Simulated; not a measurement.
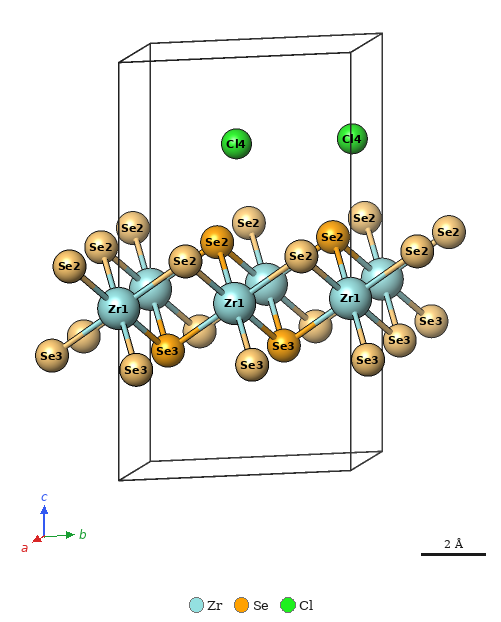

The input geometry (ball-and-stick view of the 1 × 2 repeat of the cell, with the vacuum cut short, seen slightly off an axis; neighbours outside the cell are drawn fainter; atoms are numbered from 1 in the order of the input). An atom can appear more than once, as a periodic image.

ZrSe2Cl: single-point calculation (part 1 of 2)

ZrSe2Cl (slab, 4 atoms in the cell), computed with DFT PBE+D3(BJ), scalar-relativistic, plane waves, PAW, PAW set soft_1, spin-polarised.

Figures and captions count atoms from 1; the log counts them from 0 in places.

Input file:
```yaml
crystal:
  lattice:
    - [3.7546338229, 0.0, 0.0]
    - [-1.8773169115, 3.2516082725, 0.0]
    - [0.0, 0.0, 20.2876059315]
  atoms:
    - { symbol: Zr, position: [0.0, 0.0, 0.275725139] }
    - { symbol: Se, position: [0.3333333333, 0.6666666667, 0.3542855651] }
    - { symbol: Se, position: [0.6666666667, 0.3333333333, 0.197164713] }
    - { symbol: Cl, position: [0.3333333333, 0.8333333333, 0.5070882176], spin: 1.0 }
basis:
  ecutwfc: 420
kpoints:
  mp_grid: { grid: [9, 9, 1] }
hamiltonian:
  xc: pbe
  pseudopotentials: { kind: paw, paw: { folder: soft_1 } }
  dispersion: d3bj
scf:
  occupations: { method: gaussian, width: 0.05 }
output:
  forces: true
  eigenvalues: true
  populations: true
  write_density: true
  write_potential: true
  elf: true
  volumetric_format: npy
magnetization:
  spin_polarized: true
efield:
  axis: 3
  dipole_correction: true
  ramp_width: 0.04
```

Run on 1 thread of Intel Xeon @ 2.50GHz (Skylake/Cascade Lake), 32 GiB of memory available, shared host.

Run as:
```bash
dft run input.yaml --threads 1 --pin off --max-ram 3072MiB --backend cpu --events-out ev --progress --plain --runs-dir out
```

Output:
```
Engine: dft, x86_64-unknown-linux-gnu
Pseudopotentials: kind: paw
Pseudopotential: Zr, paw, valence charge 12, recommended cutoff 420 eV (normal), [file]
Pseudopotential: Se, paw, valence charge 16, recommended cutoff 420 eV (normal), [file]
Pseudopotential: Cl, paw, valence charge 7, recommended cutoff 420 eV (normal), [file]
Functional definition: PBE
  parameter kappa = 0.804
  parameter beta = 0.06672455060314922
  exchange = pbe_x(kappa = kappa, mu = beta*pi^2/3)
  correlation = pbe_c(beta = beta)
Crystal: 4 atoms, lattice volume = 247.683 Å³
Basis set: ecut = 420 eV, 4879 PW (Γ), exchange–correlation on 54×54×288 points (8 copies of the dense FFT grid, shifted against one another)
Bands: 32, of which v1, the nominal top of the filled ones, is band 26 counted from 1 (25 counted from 0)
Symmetry: 1 space group operations
k-points: 41 of 81 (time reversal used)
Non-local potential: Zr, projectors of the file, l = 0: 3, l = 1: 2, l = 2: 2, l = 3: 1
Non-local potential: Se, projectors of the file, l = 0: 2, l = 1: 2, l = 2: 3, l = 3: 1
Non-local potential: Cl, projectors of the file, l = 0: 2, l = 1: 2, l = 2: 1
PAW form: soft (Blöchl's): semilocal exchange-correlation on the pseudo side does not see the compensation charge
PAW one-centre angular grid: Zr, 590 points (default); XC on 64 Gauss nodes
PAW one-centre angular grid: Se, 590 points (default); XC on 64 Gauss nodes
PAW one-centre angular grid: Cl, 110 points (default); XC on 64 Gauss nodes
Initial density: superposition of atomic densities (neutral atoms: chi_scale 0, normalization atom)
Starting moments: Σ|m| = 1 μB on 1 of 4 sites
Initial wavefunctions: pseudopotential atomic-orbital guess
Functional: x = pbe(κ = 0.804, μ = 0.2195149727645171), c = pbe(β = 0.06672455060314922)
SCF iter   1: F=—  HF=-16205.928679 eV  |F-HF|=—  |Δ(HF+E_count)|=         —  Δρ=1.08e-2 (↑9.96e-3 ↓1.08e-2)  dr2=2.08e0  dr2_m=2.01e-2  M=0.830 μB ∫|m|=0.836 μB  β_m=1.00  ethr=3.10e-3  p=-0.000 e·Å  D=-3.66e-6 V/Å  ΔV_dip=0.00 eV  dr2_dipole=4.91e-1  V_vac-E_F(+/−)=7.34/7.34 eV  ⟨swp⟩=8.5  Hψ=12315  notcnv=0
Mixer restart at iter 1: flushing history
efield: sawtooth ramp at fractional position 0.8321 (placed from the atoms, in the widest stretch of the axis that holds none; the zero of the levels goes with the place), width 0.0400; the density the first Hamiltonian is built on has a dipole p = -0.000 e·Å; the dipole correction subtracts the counter field D = -3.66e-6 V/Å, which shifts the + side's vacuum level by +0.00 eV against the − side's; the planar-averaged density in the ramp window peaks in size at 6.3e-6 e/Å³
preconditioner: auto → LDOS  [metal: Δε(μ)=0.005 eV  Ē_g=8.631 eV  σ=0.050 eV  W_gap=0.06  n_scr=42 (ndim 8)  ℏωp=11.3 eV  f_vac=0.537  D(μ)=7.60/eV (n_scr^D=68)]
spin=Collinear: LDOS preconditioning applied to the charge; magnetization (m = ρ↑ − ρ↓) channel mixes plain (no charge-response kernel on spin).
SCF iter   2: F=—  HF=-16205.708261 eV  |F-HF|=—  |Δ(HF+E_count)|=   2.20e-1  Δρ=6.93e-3 (↑6.63e-3 ↓6.93e-3)  dr2=1.28e0  dr2_m=1.73e-3  M=0.790 μB ∫|m|=0.808 μB  β_m=0.54  ethr=3.10e-3  p=-0.030 e·Å  D=-2.20e-2 V/Å  ΔV_dip=0.45 eV  dr2_dipole=4.62e-1  V_vac-E_F(+/−)=7.43/6.98 eV  ⟨swp⟩=2.0  Hψ=3683  notcnv=0  defer=104
density mixer auto → msr1: a metal under ldos (density of states about μ 1.32 of a free-electron gas's, 42 screened modes)
SCF iter   3: F=—  HF=-16205.529537 eV  |F-HF|=—  |Δ(HF+E_count)|=         —  Δρ=3.66e-3 (↑3.27e-3 ↓3.66e-3)  dr2=9.66e-2  dr2_m=2.09e-2  M=0.912 μB ∫|m|=0.951 μB  β_m=0.54  ethr=2.50e-3  p=-0.105 e·Å  D=-7.67e-2 V/Å  ΔV_dip=1.56 eV  dr2_dipole=6.13e-2  V_vac-E_F(+/−)=7.76/6.20 eV  ⟨swp⟩=2.3  Hψ=3725  notcnv=0  defer=104
Mixer restart at iter 3: flushing history
SCF iter   4: F=—  HF=-16205.547666 eV  |F-HF|=—  |Δ(HF+E_count)|=   1.81e-2  Δρ=2.42e-3 (↑1.97e-3 ↓2.42e-3)  dr2=2.10e-2  dr2_m=8.91e-3  M=0.949 μB ∫|m|=0.990 μB  β_m=0.77  ethr=1.89e-4  p=-0.127 e·Å  D=-9.30e-2 V/Å  ΔV_dip=1.89 eV  dr2_dipole=1.32e-2  V_vac-E_F(+/−)=7.89/6.00 eV  ⟨swp⟩=2.0  Hψ=3634  notcnv=0  defer=104
SCF iter   5: F=—  HF=-16205.558737 eV  |F-HF|=—  |Δ(HF+E_count)|=   1.11e-2  Δρ=3.55e-4 (↑2.90e-4 ↓3.55e-4)  dr2=7.23e-4  dr2_m=1.20e-4  M=0.951 μB ∫|m|=0.994 μB  β_m=0.78  ethr=4.12e-5  p=-0.156 e·Å  D=-1.14e-1 V/Å  ΔV_dip=2.32 eV  dr2_dipole=4.23e-6  V_vac-E_F(+/−)=8.06/5.75 eV  ⟨swp⟩=2.0  Hψ=3951  notcnv=0  defer=104
SCF iter   6: F=—  HF=-16205.558788 eV  |F-HF|=—  |Δ(HF+E_count)|=   5.11e-5  Δρ=1.79e-4 (↑1.43e-4 ↓1.79e-4)  dr2=6.47e-4  dr2_m=3.50e-5  M=0.951 μB ∫|m|=0.992 μB  β_m=0.80  ethr=1.42e-6  p=-0.157 e·Å  D=-1.15e-1 V/Å  ΔV_dip=2.33 eV  dr2_dipole=3.37e-5  V_vac-E_F(+/−)=8.08/5.75 eV  ⟨swp⟩=2.8  Hψ=5538  notcnv=0  defer=102
SCF iter   7: F=—  HF=-16205.558793 eV  |F-HF|=—  |Δ(HF+E_count)|=   5.29e-6  Δρ=1.22e-4 (↑6.22e-5 ↓1.22e-4)  dr2=1.94e-4  dr2_m=6.37e-6  M=0.951 μB ∫|m|=0.989 μB  β_m=0.71  ethr=1.27e-6  p=-0.159 e·Å  D=-1.16e-1 V/Å  ΔV_dip=2.35 eV  dr2_dipole=1.60e-5  V_vac-E_F(+/−)=8.09/5.74 eV  ⟨swp⟩=2.0  Hψ=3414  notcnv=0  defer=102
SCF iter   8: F=—  HF=-16205.558772 eV  |F-HF|=—  |Δ(HF+E_count)|=   2.11e-5  Δρ=3.84e-5 (↑3.33e-5 ↓3.84e-5)  dr2=3.06e-5  dr2_m=1.04e-6  M=0.951 μB ∫|m|=0.988 μB  β_m=0.73  ethr=3.80e-7  p=-0.159 e·Å  D=-1.16e-1 V/Å  ΔV_dip=2.35 eV  dr2_dipole=4.58e-6  V_vac-E_F(+/−)=8.10/5.75 eV  ⟨swp⟩=2.0  Hψ=3281  notcnv=0  defer=102
SCF iter   9: F=—  HF=-16205.558772 eV  |F-HF|=—  |Δ(HF+E_count)|=   4.39e-7  Δρ=9.49e-6 (↑9.49e-6 ↓8.17e-6)  dr2=1.65e-6  dr2_m=8.30e-8  M=0.951 μB ∫|m|=0.988 μB  β_m=0.74  ethr=6.00e-8  p=-0.159 e·Å  D=-1.16e-1 V/Å  ΔV_dip=2.36 eV  dr2_dipole=1.85e-7  V_vac-E_F(+/−)=8.10/5.75 eV  ⟨swp⟩=2.0  Hψ=3196  notcnv=0  defer=102
SCF iter  10: F=—  HF=-16205.558772 eV  |F-HF|=—  |Δ(HF+E_count)|=   3.53e-7  Δρ=5.61e-6 (↑3.39e-6 ↓5.61e-6)  dr2=1.16e-7  dr2_m=3.64e-8  M=0.950 μB ∫|m|=0.988 μB  β_m=0.83  ethr=3.23e-9  p=-0.159 e·Å  D=-1.16e-1 V/Å  ΔV_dip=2.36 eV  dr2_dipole=2.73e-8  V_vac-E_F(+/−)=8.10/5.75 eV  ⟨swp⟩=2.0  Hψ=3577  notcnv=0  defer=102
SCF iter  11: F=—  HF=-16205.558772 eV  |F-HF|=—  |Δ(HF+E_count)|=   1.05e-7  Δρ=3.23e-6 (↑1.17e-6 ↓3.23e-6)  dr2=1.75e-8  dr2_m=9.75e-9  M=0.950 μB ∫|m|=0.988 μB  β_m=0.91  ethr=2.27e-10  p=-0.159 e·Å  D=-1.16e-1 V/Å  ΔV_dip=2.36 eV  dr2_dipole=2.60e-9  V_vac-E_F(+/−)=8.10/5.75 eV  ⟨swp⟩=2.0  Hψ=3575  notcnv=0  defer=102
SCF iter  12: F=—  HF=-16205.558772 eV  |F-HF|=—  |Δ(HF+E_count)|=   1.96e-8  Δρ=9.59e-7 (↑5.64e-7 ↓9.59e-7)  dr2=8.31e-9  dr2_m=9.09e-10  M=0.951 μB ∫|m|=0.988 μB  β_m=0.94  ethr=3.44e-11  p=-0.159 e·Å  D=-1.16e-1 V/Å  ΔV_dip=2.36 eV  dr2_dipole=2.05e-9  V_vac-E_F(+/−)=8.10/5.75 eV  ⟨swp⟩=2.5  Hψ=4040  notcnv=0  defer=102
SCF iter  13: F=-16205.558772 eV  HF=-16205.558772 eV  |F-HF|=3.81e-9  |Δ(HF+E_count)|=   1.73e-9  Δρ=7.08e-7 (↑2.50e-7 ↓7.08e-7)  dr2=3.86e-9  dr2_m=3.65e-10  M=0.951 μB ∫|m|=0.988 μB  ethr=1.63e-11  p=-0.159 e·Å  D=-1.16e-1 V/Å  ΔV_dip=2.36 eV  dr2_dipole=1.63e-9  V_vac-E_F(+/−)=8.10/5.75 eV  ⟨swp⟩=17.2  Hψ=18430  notcnv=0
SCF 1 converged in 13 iterations: F = -16205.558772 eV  dr2 = 3.86e-9
  greatest PAW one-centre occupation: 1.000 electrons in one spin orbital (limit 2), on the Se atom at site 1 (counted from 0), in its partial waves of l = 2
```

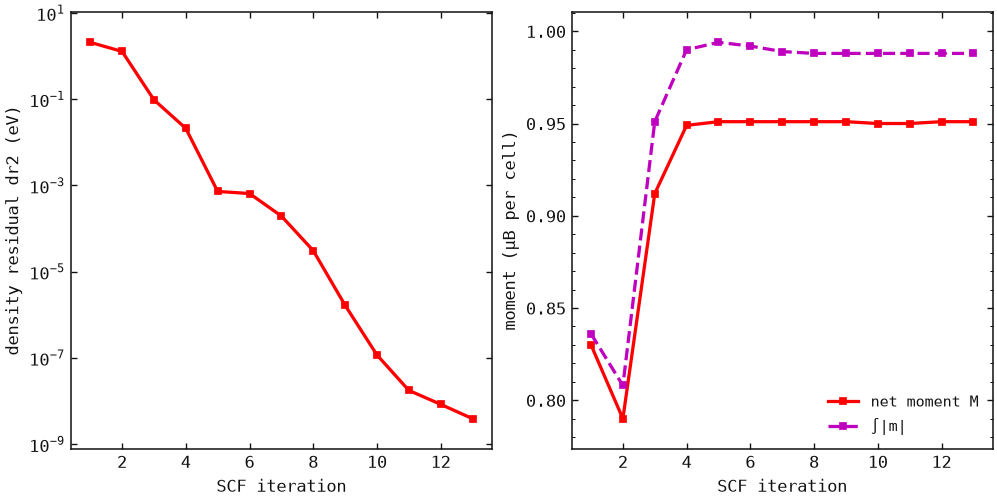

Convergence of the self-consistent field: density residual dr2 and magnetic moment against the SCF iteration. The residual falls at every step. The net moment goes from 0.8 to 1.0 μB per cell.

```
SCF converged after 13 iterations
Magnetization: 0.9505 μB (25.9753 up, 25.0247 down)
Absolute magnetization: 0.9855 μB (∫|ρ↑−ρ↓|, with the PAW one-centre terms)
Spin contamination: 0.0039 ħ² per cell (⟨S²⟩ above its minimum at these occupations)
Per-site moments (μB) at R_I (Å): [(-0.00768843681870009, 1.109870295640751), (0.05702165640153604, 1.109870296136476), (0.04278564060240334, 1.109870295640751), (0.7716387155736686, 1.3045432969659827)]
Free energy (F): -16205.558772 eV
Harris-Foulkes:  -16205.558772 eV  (|F-HF|=3.81e-9)
Internal energy: -16205.554005 eV  (E = F + TS)
E sigma→0 (E₀):  -16205.556388 eV
Entropy (-TS):   -0.004768 eV (-1.192 meV/atom)
Fermi energy:    -1.489653 eV
Dipole field:    D = -0.116314 V/Å  (p = -0.159209 e·Å, saw-weighted, corrected)
Work function:   Φ+ = 8.1053 eV   Φ− = 5.7456 eV
Levels:          The Fermi level and band energies are counted from a zero that moves with the ramp; work functions are not
--- Per-component energies (eV) ---
  E_band       = -1374.857823
  E_kinetic    = 686.171186
  E_local      = -34250.156458  (includes V_loc(G=0)·N_el)
  E_nonlocal   = -604.470649
  E_hartree    = 16874.580484
  E_xc         = -430.769386
  E_vxc        = -477.668443  (∫ρ·V_xc dr)
  E_paw        = -7882.281088  (= ΣΔE_a)
  E_vpaw       = -472.547705  (= ΣTr[D̂ρ^β])
  E_aug_tail   = -0.000674  (compensation charges beyond the density's cutoff)
  E_efield     = 0.009259  (sawtooth field / dipole correction)
  E_vefield    = -5.354426  (∫n·V_field dr)
  E_ewald      = 9402.363606
  E_disp       = -1.000284  (pairwise vdW)
  E_smearing   = -0.004768  (= −TS)
  E_closure    = 0.000000  (closes the sum)
  Σ components = -16205.558772   (vs F -16205.558772, Δ=0.00e0)
```

The PBE+D3(BJ) single point behind this (4 atoms in its input) needed 2.2 min on one thread of Intel Xeon Platinum 8259CL (Skylake/Cascade Lake). The machine was shared, and the program was a development build.
